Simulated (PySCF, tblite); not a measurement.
# C4H10GeSi: a rotation path, then NMR shifts on frames, part 2 of 2

tblite 0.8.0 and PySCF 2.14.0. Atoms count from 0.

## 5. Shielding tensors: image 3, PBE0/pcSseg-1

The job: settings as JSON, then the geometry in Å.

```
{"job": {"kind": "nmr", "xc": "PBE0", "basis": "pcSseg-1", "pop": false}, "charge": 0, "multiplicity": 1}
C      3.905000    -0.009600     0.422600
C      2.885700     0.369200    -0.091000
Si     1.312300     0.906500    -0.900500
Ge    -0.236200    -0.858000    -0.835200
C     -1.494600    -0.774600     0.700200
C     -2.323200     0.502400     0.707500
H      4.803800    -0.331500     0.865600
H      0.834200     2.081000    -0.153900
H      1.654600     1.307400    -2.270800
H     -1.084600    -0.952900    -2.087100
H      0.408500    -2.226100    -0.793200
H     -2.152200    -1.645100     0.682700
H     -0.920500    -0.839300     1.626200
H     -1.682600     1.379900     0.790100
H     -2.893200     0.590300    -0.215500
H     -3.024600     0.509400     1.541000
```

With the program's defaults for keys left out, this is: GIAO PBE0/pcSseg-1 NMR shielding, non-relativistic, gas phase.

What it wrote:

```text
coarse grid: 59272 points
cycle   1  E = -2523.9526274935  dE = -3.443e-01  |g| = 9.353e-01  |ddm| = 3.679e+00
cycle   2  E = -2523.9173409220  dE =  3.529e-02  |g| = 9.633e-01  |ddm| = 1.202e+00
cycle   3  E = -2524.0388910330  dE = -1.216e-01  |g| = 1.132e-01  |ddm| = 7.190e-01
cycle   4  E = -2524.0405089006  dE = -1.618e-03  |g| = 6.996e-02  |ddm| = 1.231e-01
cycle   5  E = -2524.0416615247  dE = -1.153e-03  |g| = 1.852e-02  |ddm| = 5.627e-02
cycle   6  E = -2524.0417501860  dE = -8.866e-05  |g| = 3.654e-03  |ddm| = 1.607e-02
cycle   7  E = -2524.0417535010  dE = -3.315e-06  |g| = 7.822e-04  |ddm| = 4.171e-03
final grid: 123520 points
cycle   8  E = -2524.0417880933  dE = -3.081e-08  |g| = 9.370e-04  |ddm| = 2.677e-03
cycle   9  E = -2524.0417880311  dE =  6.222e-08  |g| = 1.216e-03  |ddm| = 2.029e-03
cycle  10  E = -2524.0417882737  dE = -2.426e-07  |g| = 8.097e-05  |ddm| = 9.809e-04
cycle  11  E = -2524.0417882753  dE = -1.603e-09  |g| = 3.889e-05  |ddm| = 1.215e-04
cycle  12  E = -2524.0417882757  dE = -3.974e-10  |g| = 4.786e-06  |ddm| = 2.739e-05
converged SCF energy = -2524.0417882757

GIAO shielding tensors (ppm)
atom      isotropic    diamagn.    paramagn.     s11        s22        s33       span
  0 C       80.491     259.508    -179.017     -4.180     -2.720    248.374    252.555
  1 C      102.559     258.540    -155.981      5.166     11.839    290.674    285.508
  2 Si     449.300     879.620    -430.320    430.776    453.142    463.982     33.206
  3 Ge    1571.720    2758.654   -1186.934   1502.423   1524.338   1688.398    185.976
  4 C      178.766     251.351     -72.585    171.955    177.972    186.370     14.415
  5 C      173.154     247.241     -74.087    163.959    167.442    188.062     24.103
  6 H       29.758      32.616      -2.859     24.501     24.720     40.052     15.551
  7 H       27.225      27.921      -0.696     23.197     26.425     32.054      8.858
  8 H       27.337      26.770       0.568     23.018     25.763     33.231     10.213
  9 H       28.062      30.594      -2.531     21.449     23.068     39.670     18.221
 10 H       27.798      30.805      -3.007     21.297     22.673     39.424     18.128
 11 H       30.568      30.924      -0.356     24.734     28.742     38.227     13.494
 12 H       30.594      32.732      -2.138     25.588     29.019     37.176     11.588
 13 H       30.530      31.036      -0.506     24.954     30.559     36.076     11.122
 14 H       30.758      29.889       0.869     25.919     29.282     37.072     11.152
 15 H       30.182      28.059       2.123     24.924     27.056     38.565     13.642
```

Wall time 36 s (1 thread of Arm Neoverse N1, shared host); peak memory 0.91 GiB.

This run: δ C0 106.4, C1 84.4, C5 13.8, C4 8.2, H7 4.49, H8 4.38 ppm.

## 6. Shielding tensors: image 5, PBE0/pcSseg-1

The job: settings as JSON, then the geometry in Å.

```
{"job": {"kind": "nmr", "xc": "PBE0", "basis": "pcSseg-1", "pop": false}, "charge": 0, "multiplicity": 1}
C      4.178700    -0.102200    -0.069800
C      3.069200     0.327300    -0.245100
Si     1.350500     0.940100    -0.540900
Ge    -0.132200    -0.881300    -0.546400
C     -1.643200    -0.711700     0.733500
C     -2.506800     0.510200     0.452500
H      5.154500    -0.467100     0.079100
H      1.043600     1.889400     0.541200
H      1.368100     1.653700    -1.825000
H     -0.753000    -1.137500    -1.904100
H      0.538900    -2.206200    -0.257500
H     -2.254600    -1.614700     0.694900
H     -1.244100    -0.650300     1.747600
H     -1.925300     1.427200     0.545200
H     -2.904200     0.467700    -0.559800
H     -3.347600     0.564400     1.143300
```

Level: GIAO PBE0/pcSseg-1 NMR shielding, non-relativistic, gas phase.

What it wrote:

```text
coarse grid: 59272 points
cycle   1  E = -2523.9525470436  dE = -3.449e-01  |g| = 9.346e-01  |ddm| = 3.684e+00
cycle   2  E = -2523.9193105004  dE =  3.324e-02  |g| = 9.593e-01  |ddm| = 1.192e+00
cycle   3  E = -2524.0386294427  dE = -1.193e-01  |g| = 1.105e-01  |ddm| = 7.085e-01
cycle   4  E = -2524.0400794411  dE = -1.450e-03  |g| = 6.864e-02  |ddm| = 1.199e-01
cycle   5  E = -2524.0411988487  dE = -1.119e-03  |g| = 1.790e-02  |ddm| = 5.541e-02
cycle   6  E = -2524.0412811871  dE = -8.234e-05  |g| = 3.572e-03  |ddm| = 1.575e-02
cycle   7  E = -2524.0412844427  dE = -3.256e-06  |g| = 7.911e-04  |ddm| = 4.166e-03
final grid: 123520 points
cycle   8  E = -2524.0413094762  dE = -7.280e-08  |g| = 9.610e-04  |ddm| = 3.553e-03
cycle   9  E = -2524.0413094039  dE =  7.231e-08  |g| = 1.251e-03  |ddm| = 2.077e-03
cycle  10  E = -2524.0413096704  dE = -2.665e-07  |g| = 7.153e-05  |ddm| = 1.019e-03
cycle  11  E = -2524.0413096719  dE = -1.565e-09  |g| = 1.662e-05  |ddm| = 1.204e-04
cycle  12  E = -2524.0413096720  dE = -6.003e-11  |g| = 5.882e-06  |ddm| = 1.725e-05
converged SCF energy = -2524.0413096720

GIAO shielding tensors (ppm)
atom      isotropic    diamagn.    paramagn.     s11        s22        s33       span
  0 C       79.896     259.239    -179.343     -4.118     -3.010    246.816    250.935
  1 C      102.854     258.119    -155.265      5.066     12.524    290.973    285.908
  2 Si     446.300     879.584    -433.284    430.329    449.340    459.233     28.903
  3 Ge    1570.735    2758.872   -1188.137   1496.440   1522.605   1693.159    196.719
  4 C      177.427     251.301     -73.874    171.103    177.681    183.496     12.393
  5 C      172.711     247.058     -74.347    163.250    166.478    188.405     25.155
  6 H       29.724      32.440      -2.715     24.517     24.726     39.930     15.413
  7 H       27.283      27.953      -0.671     22.910     26.771     32.167      9.257
  8 H       27.252      27.098       0.154     23.053     25.857     32.846      9.793
  9 H       28.009      30.810      -2.801     21.516     23.127     39.384     17.868
 10 H       27.798      31.117      -3.319     20.971     23.064     39.359     18.388
 11 H       30.588      30.829      -0.241     24.845     28.728     38.191     13.346
 12 H       30.629      32.262      -1.633     25.636     29.006     37.245     11.609
 13 H       30.737      30.742      -0.006     25.338     30.682     36.191     10.853
 14 H       30.734      29.860       0.874     25.914     29.374     36.914     11.000
 15 H       30.189      27.646       2.544     24.911     27.029     38.629     13.718
```

It took 37 s on 1 thread of Arm Neoverse N1, shared host; peak memory 0.9 GiB.

This run: δ C0 107.0, C1 84.1, C5 14.2, C4 9.5, H8 4.46, H7 4.43 ppm.

## 7. NMR shieldings: image 8, PBE0/pcSseg-1

The job: settings as JSON, then the geometry in Å.

```
{"job": {"kind": "nmr", "xc": "PBE0", "basis": "pcSseg-1", "pop": false}, "charge": 0, "multiplicity": 1}
C      4.207900    -0.044100    -0.820500
C      3.125400     0.354600    -0.480200
Si     1.433100     0.894600     0.029800
Ge    -0.023500    -0.945300    -0.067600
C     -1.824000    -0.635400     0.720300
C     -2.554100     0.521600     0.051700
H      5.159000    -0.384400    -1.116700
H      1.532600     1.435100     1.392200
H      1.019700     1.967600    -0.883300
H     -0.261600    -1.425700    -1.484100
H      0.530800    -2.190700     0.592600
H     -2.416900    -1.547200     0.626800
H     -1.722900    -0.435900     1.789400
H     -2.005100     1.453800     0.183700
H     -2.657000     0.337900    -1.017000
H     -3.551000     0.652500     0.471600
```

Method: GIAO PBE0/pcSseg-1 NMR shielding, non-relativistic, gas phase.

What it wrote:

```text
coarse grid: 59272 points
cycle   1  E = -2523.9546653623  dE = -3.497e-01  |g| = 9.323e-01  |ddm| = 3.677e+00
cycle   2  E = -2523.9237638225  dE =  3.090e-02  |g| = 9.527e-01  |ddm| = 1.177e+00
cycle   3  E = -2524.0398458940  dE = -1.161e-01  |g| = 1.085e-01  |ddm| = 6.944e-01
cycle   4  E = -2524.0411518259  dE = -1.306e-03  |g| = 6.798e-02  |ddm| = 1.178e-01
cycle   5  E = -2524.0422599123  dE = -1.108e-03  |g| = 1.726e-02  |ddm| = 5.480e-02
cycle   6  E = -2524.0423360753  dE = -7.616e-05  |g| = 3.502e-03  |ddm| = 1.545e-02
cycle   7  E = -2524.0423392810  dE = -3.206e-06  |g| = 8.044e-04  |ddm| = 4.196e-03
final grid: 123520 points
cycle   8  E = -2524.0423325796  dE = -6.631e-09  |g| = 9.885e-04  |ddm| = 2.822e-03
cycle   9  E = -2524.0423324827  dE =  9.694e-08  |g| = 1.298e-03  |ddm| = 2.206e-03
cycle  10  E = -2524.0423327969  dE = -3.142e-07  |g| = 8.375e-05  |ddm| = 1.092e-03
cycle  11  E = -2524.0423327986  dE = -1.712e-09  |g| = 4.227e-05  |ddm| = 1.245e-04
cycle  12  E = -2524.0423327991  dE = -4.488e-10  |g| = 5.959e-06  |ddm| = 3.016e-05
converged SCF energy = -2524.0423327991

GIAO shielding tensors (ppm)
atom      isotropic    diamagn.    paramagn.     s11        s22        s33       span
  0 C       79.726     259.075    -179.349     -5.262     -3.921    248.363    253.625
  1 C      104.226     258.331    -154.105      9.212     12.253    291.214    282.002
  2 Si     446.037     879.670    -433.632    424.950    451.709    461.453     36.502
  3 Ge    1569.236    2759.142   -1189.906   1491.717   1516.292   1699.698    207.981
  4 C      176.917     251.265     -74.348    170.216    176.865    183.668     13.452
  5 C      171.678     247.391     -75.713    162.811    165.155    187.067     24.256
  6 H       29.747      32.291      -2.544     24.487     24.720     40.034     15.548
  7 H       27.333      27.688      -0.355     23.001     26.333     32.664      9.663
  8 H       27.215      27.794      -0.578     22.826     26.486     32.335      9.509
  9 H       27.990      31.224      -3.234     21.535     23.397     39.038     17.502
 10 H       27.809      30.898      -3.089     20.887     23.113     39.427     18.540
 11 H       30.588      30.676      -0.088     24.927     28.758     38.078     13.151
 12 H       30.650      31.628      -0.978     25.661     28.936     37.353     11.692
 13 H       30.837      30.867      -0.030     25.468     30.723     36.321     10.853
 14 H       30.584      30.254       0.330     25.904     29.313     36.534     10.630
 15 H       30.194      27.574       2.620     24.883     27.113     38.587     13.704
```

It took 36 s on 1 thread of Arm Neoverse N1, shared host; peak memory 0.91 GiB.

This run: δ C0 107.2, C1 82.7, C5 15.2, C4 10.0, H8 4.50, H7 4.38 ppm.

## 8. Side by side: NMR shifts

Shifts (ppm) of some atoms, chosen among heavy atoms and hydrogens apart, with basis size and wall time:

```
  frame    C1    C5    C4   H12   H13     Si2   Ge3  functions  time
image 0  83.5  14.7   8.7  1.33  1.20   -97.5  -247        183  38 s
image 1  83.8  14.3   8.0  1.24  1.21   -98.9  -244        183  37 s
image 3  84.4  13.8   8.2  1.12  1.19  -100.1  -241        183  36 s
image 5  84.1  14.2   9.5  1.09  0.98   -97.1  -240        183  37 s
image 8  82.7  15.2  10.0  1.07  0.88   -96.9  -238        183  36 s
```

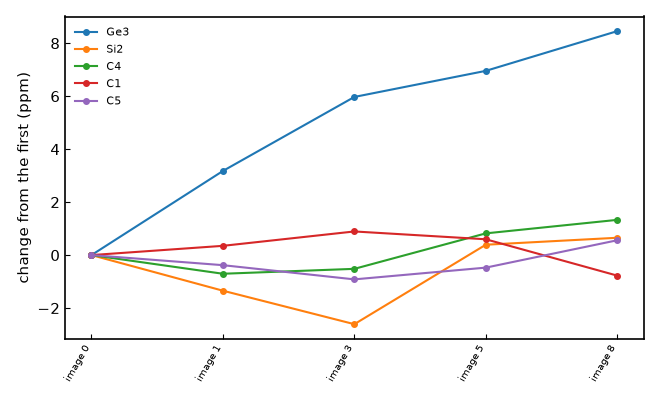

How five of the tabulated atoms move from run to run.

## 9. Results

What follows sums up all 2 parts.

```
                                          quantity                                                           value
                                           barrier                              0.015 eV (0.3 kcal/mol) at image 3
                             end to end (GFN2-xTB)                                                        0.014 eV
   13C shifts against TMS (PBE0/pcSseg-1, image 0)                                      106.7, 83.5, 14.7, 8.7 ppm
    1H shifts against TMS (PBE0/pcSseg-1, image 0)  4.51, 4.37, 3.89, 3.57, 1.99, 1.56, 1.33, 1.20, 1.16, 1.12 ppm
  29Si shifts against TMS (PBE0/pcSseg-1, image 0)                                                       -97.5 ppm
73Ge shifts against GeMe4 (PBE0/pcSseg-1, image 0)                                                        -247 ppm
                         range of the shift of Ge3                                                -247 to -238 ppm
```

Along the band the dihedral turns by 120°, and the top (dihedral 95°) lies 0.3 kcal/mol above the start (GFN2-xTB, rough), so at room temperature this motion is fast. Ends this close can change order at a higher level. The top was not checked by a frequency run. Shifts at one fixed geometry are not the observed spectrum, which averages over the motion. In the first frame run (image 0): The widest tensor belongs to C1: span 283 ppm, with a paramagnetic part of -156 ppm. In ppm, Ge3 moves most: its shift spreads over 8 ppm, from -247 (image 0) to -238 (image 8). Spin-orbit coupling is left out, which matters for shieldings and couplings at and beside the heavy atoms.
